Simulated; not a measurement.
# 83GeO₂–17SiO₂ (mol %) glass: how the network is joined

An 83GeO₂–17SiO₂ (mol %) glass at 3.43 g/cm³. The cell comes from a melt at 4000 K, run with the pair potential of Pedone and co-workers (2006) and cooled to 300 K at 25 K/ps; the structure is a snapshot at 300 K.

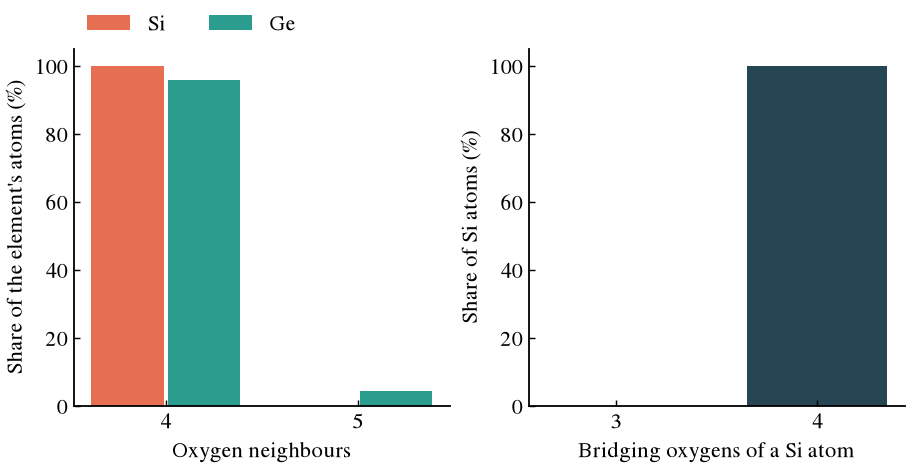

All 15 Si atoms have four oxygen neighbours. Of the 71 Ge atoms 68 have four oxygen neighbours and 3 have five. An oxygen bridges where it is bound to two or more Si or Ge atoms: all 172 oxygens do. On average a Si atom has 4.00 bridging oxygens. Of the 177 pairs of neighbouring units (each a Si or Ge atom with its oxygens), 176 share a corner and 1 an edge.

Values given without a source come from calculations.

Measured cost: 83 s on 16 threads of Arm Neoverse V2, shared host (SCF, PBE, Si15Ge71O172, 258 atoms, k-mesh 1×1×1, cutoff 420 eV).
